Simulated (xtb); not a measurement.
## CH$_{6}$O$_{2}$SSi: geometry relaxation (part 1 of 3)

- system: CH$_{6}$O$_{2}$SSi, SMILES C[Si](O)(O)S
- method: GFN2-xTB (xtb 6.7.1)

The geometry comes from this level: GFN2-xTB.

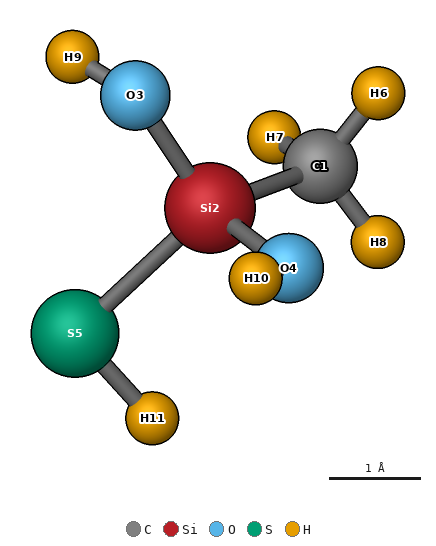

Figure 1. The structure as given in the input (ball-and-stick view, seen at a tilt; atoms are numbered from 1 in the order of the input).

Input (struc.xyz):
```
11

C     -1.27426000     0.72900000     0.17859000
Si     0.41397000    -0.11664000     0.09354000
O      1.02662000    -0.58024000     1.52510000
O      1.43395000     0.95958000    -0.55013000
S      0.31077000    -1.91520000    -1.11926000
H     -1.25544000     1.53031000     0.90840000
H     -2.05887000     0.03413000     0.46235000
H     -1.54568000     1.16260000    -0.77734000
H      0.66661000    -1.32698000     1.99502000
H      2.37867000     0.83635000    -0.49420000
H     -0.09634000    -1.31291000    -2.22206000
```

File .CHRG:
```
0
```

File .UHF:
```
0
```

Run on 1 thread of Intel Xeon @ 2.70GHz, 189 GiB of memory available, shared host.

Run as:
```bash
xtb struc.xyz --gfn 2 -o vtight --parallel 1 > run.log
```

Output:
```
* xtb version 6.7.1
   ID    Z sym.   atoms
    1    6 C      1
    2   14 Si     2
    3    8 O      3, 4
    4   16 S      5
    5    1 H      6-11

           -------------------------------------------------
          |                Calculation Setup                |
           -------------------------------------------------

          program call               : xtb struc.xyz --gfn 2 -o vtight --parallel 1
          coordinate file            : struc.xyz
          omp threads                :                     1

           -------------------------------------------------
          |                 G F N 2 - x T B                 |
           -------------------------------------------------

      * Hamiltonian:
        H0-scaling (s, p, d)           1.850000    2.230000    2.230000
        zeta-weighting                 0.500000
      * Dispersion:
        s8                             2.700000
        a1                             0.520000
        a2                             5.000000
        s9                             5.000000
      * Repulsion:
        kExp                           1.500000    1.000000
        rExp                           1.000000
      * Coulomb:
        alpha                          2.000000
        third order                    shell-resolved
        anisotropic                    true
        a3                             3.000000
        a5                             4.000000
        cn-shift                       1.200000
        cn-exp                         4.000000
        max-rad                        5.000000

          ...................................................
          :                      SETUP                      :
          :.................................................:
          :  # basis functions                  38          :
          :  # atomic orbitals                  36          :
          :  # shells                           18          :
          :  # electrons                        32          :
          :  max. iterations                   250          :
          :  Hamiltonian                  GFN2-xTB          :
          :  restarted?                      false          :
          :  GBSA solvation                  false          :
          :  PC potential                    false          :
          :  electronic temp.          300.0000000     K    :
          :  accuracy                    1.0000000          :
          :  -> integral cutoff          0.2500000E+02      :
          :  -> integral neglect         0.1000000E-07      :
          :  -> SCF convergence          0.1000000E-05 Eh   :
          :  -> wf. convergence          0.1000000E-03 e    :
          :  Broyden damping             0.4000000          :
          :  net charge                          0          :
          :  unpaired electrons                  0          :
          ...................................................

 iter      E             dE          RMSdq      gap      omega  full diag
   1    -18.4960065 -0.184960E+02  0.598E+00    6.30       0.0  T
   2    -18.5513142 -0.553076E-01  0.298E+00    5.62       1.0  T
   3    -18.5486976  0.261655E-02  0.156E+00    5.62       1.0  T
   4    -18.5626566 -0.139590E-01  0.748E-01    5.28       1.0  T
   5    -18.5658109 -0.315425E-02  0.214E-01    5.42       1.0  T
   6    -18.5659630 -0.152097E-03  0.720E-02    5.39       1.0  T
   7    -18.5659609  0.202401E-05  0.293E-02    5.40       1.0  T
   8    -18.5659651 -0.415492E-05  0.126E-02    5.39       2.4  T
   9    -18.5659667 -0.155940E-05  0.270E-03    5.39      11.2  T
  10    -18.5659667 -0.210608E-07  0.113E-03    5.39      26.6  T
  11    -18.5659667  0.245976E-07  0.187E-03    5.39      16.1  T
  12    -18.5659667 -0.281550E-07  0.246E-04    5.39     122.5  T
  13    -18.5659667 -0.339003E-09  0.132E-04    5.39     229.1  T

   *** convergence criteria satisfied after 13 iterations ***

         #    Occupation            Energy/Eh            Energy/eV
      -------------------------------------------------------------
         1        2.0000           -0.8016792             -21.8148
       ...           ...                  ...                  ...
        10        2.0000           -0.4875172             -13.2660
        11        2.0000           -0.4759465             -12.9512
        12        2.0000           -0.4733152             -12.8796
        13        2.0000           -0.4722450             -12.8504
        14        2.0000           -0.4505321             -12.2596
        15        2.0000           -0.4013152             -10.9203
        16        2.0000           -0.3698142             -10.0632 (HOMO)
        17                         -0.1715925              -4.6693 (LUMO)
        18                         -0.1313193              -3.5734
        19                         -0.1151579              -3.1336
        20                         -0.0985412              -2.6814
        21                         -0.0458011              -1.2463
       ...                                ...                  ...
        36                          0.8355015              22.7352
      -------------------------------------------------------------
                  HL-Gap            0.1982217 Eh            5.3939 eV
             Fermi-level           -0.2707034 Eh           -7.3662 eV

 SCC (total)                   0 d,  0 h,  0 min,  0.009 sec
 SCC setup                      ...        0 min,  0.000 sec (  1.075%)
 Dispersion                     ...        0 min,  0.000 sec (  0.595%)
 classical contributions        ...        0 min,  0.000 sec (  0.204%)
 integral evaluation            ...        0 min,  0.001 sec ( 13.594%)
 iterations                     ...        0 min,  0.005 sec ( 56.415%)
 molecular gradient             ...        0 min,  0.002 sec ( 27.007%)
 printout                       ...        0 min,  0.000 sec (  0.986%)

         :::::::::::::::::::::::::::::::::::::::::::::::::::::
         ::                     SUMMARY                     ::
         :::::::::::::::::::::::::::::::::::::::::::::::::::::
         :: total energy             -18.419638822776 Eh    ::
         :: gradient norm              0.000913707614 Eh/a0 ::
         :: HOMO-LUMO gap              5.393886431531 eV    ::
         ::.................................................::
         :: SCC energy               -18.565952017797 Eh    ::
         :: -> isotropic ES            0.072186411333 Eh    ::
         :: -> anisotropic ES          0.000085279974 Eh    ::
         :: -> anisotropic XC          0.003588472753 Eh    ::
         :: -> dispersion             -0.006962460778 Eh    ::
         :: repulsion energy           0.146313195020 Eh    ::
         :: add. restraining           0.000000000000 Eh    ::
         :: total charge              -0.000000000000 e     ::
         :::::::::::::::::::::::::::::::::::::::::::::::::::::

      -----------------------------------------------------------
     |                   =====================                   |
     |                        A N C O P T                        |
     |                   =====================                   |
     |               Approximate Normal Coordinate               |
     |                Rational Function Optimizer                |
      -----------------------------------------------------------
      -----------------------------------------------------------
     |                   =====================                   |
     |                        A N C O P T                        |
     |                   =====================                   |
     |               Approximate Normal Coordinate               |
     |                Rational Function Optimizer                |
      -----------------------------------------------------------

          ...................................................
          :                      SETUP                      :
          :.................................................:
          :   optimization level         verytight          :
          :   max. optcycles                   220          :
          :   ANC micro-cycles                  20          :
          :   degrees of freedom                27          :
          :.................................................:
          :   RF solver                   davidson          :
          :   write xtbopt.log                true          :
          :   linear?                        false          :
          :   energy convergence         0.1000000E-06 Eh   :
          :   grad. convergence          0.2000000E-03 Eh/α :
          :   maxmium RF displ.          1.0000000          :
          :   Hlow (freq-cutoff)         0.1000000E-01      :
          :   Hmax (freq-cutoff)         5.0000000          :
          :   S6 in model hess.         20.0000000          :
          ...................................................

generating ANC from exact Hessian ...
Using Lindh-Hessian (1995)
 Shifting diagonal of input Hessian by    8.4247721619042197E-003
 Lowest  eigenvalues of input Hessian
    0.000000    0.000000    0.000000    0.000000    0.000000    0.000000
    0.010000    0.011583    0.014913    0.015793    0.017764    0.023285
    0.025955    0.040861    0.053105    0.055680    0.082425    0.100053
 Highest eigenvalues
    1.095808    1.105247    1.141939    1.238407    1.714286    1.965254

........................................................................
.............................. CYCLE    1 ..............................
........................................................................

 iter      E             dE          RMSdq      gap      omega  full diag
   1    -18.5659667 -0.185660E+02  0.623E-05    5.39       0.0  T
   2    -18.5659667 -0.113580E-10  0.303E-05    5.39     996.6  T
   3    -18.5659667 -0.975930E-11  0.214E-05    5.39    1409.5  T
     SCC iter.                  ...        0 min,  0.002 sec
     gradient                   ...        0 min,  0.002 sec
 * total energy  :   -18.4196388 Eh     change       -0.7101875E-10 Eh
   gradient norm :     0.0009138 Eh/α   predicted     0.0000000E+00 (-100.00%)
   displ. norm   :     0.0075919 α      lambda       -0.1967898E-05
   maximum displ.:     0.0040515 α      in ANC's #6, #4, #16, ...

........................................................................
.............................. CYCLE    2 ..............................
........................................................................

 iter      E             dE          RMSdq      gap      omega  full diag
   1    -18.5656258 -0.185656E+02  0.991E-03    5.39       0.0  T
   2    -18.5656258 -0.384724E-07  0.557E-03    5.39       5.4  T
   3    -18.5656258 -0.128394E-08  0.284E-03    5.39      10.6  T
   4    -18.5656258 -0.299041E-08  0.163E-03    5.39      18.5  T
   5    -18.5656258  0.455654E-08  0.927E-04    5.39      32.5  T
   6    -18.5656258 -0.498746E-08  0.305E-04    5.39      98.9  T
     SCC iter.                  ...        0 min,  0.002 sec
     gradient                   ...        0 min,  0.002 sec
 * total energy  :   -18.4196404 Eh     change       -0.1569730E-05 Eh
   gradient norm :     0.0002576 Eh/α   predicted    -0.9823590E-06 ( -37.42%)
   displ. norm   :     0.0084557 α      lambda       -0.6428023E-06
   maximum displ.:     0.0051701 α      in ANC's #6, #8, #4, ...

........................................................................
.............................. CYCLE    3 ..............................
........................................................................

 iter      E             dE          RMSdq      gap      omega  full diag
   1    -18.5655631 -0.185656E+02  0.860E-03    5.39       0.0  T
   2    -18.5655631 -0.744382E-08  0.503E-03    5.39       6.0  T
   3    -18.5655631 -0.219550E-08  0.135E-03    5.39      22.3  T
   4    -18.5655631 -0.163300E-09  0.513E-04    5.39      58.8  T
   5    -18.5655631 -0.307558E-10  0.150E-04    5.39     200.9  T
     SCC iter.                  ...        0 min,  0.002 sec
     gradient                   ...        0 min,  0.002 sec
 * total energy  :   -18.4196411 Eh     change       -0.6923062E-06 Eh
   gradient norm :     0.0003143 Eh/α   predicted    -0.3219549E-06 ( -53.50%)
   displ. norm   :     0.0240212 α      lambda       -0.1461987E-05
   maximum displ.:     0.0145055 α      in ANC's #4, #6, #8, ...

........................................................................
.............................. CYCLE    4 ..............................
........................................................................
```

Run time: the xtb run behind this (11 atoms in its input) took 0.13 s (wall time) on one thread of Intel Xeon at 2.7 GHz. The machine was shared with other jobs, which can slow a run.
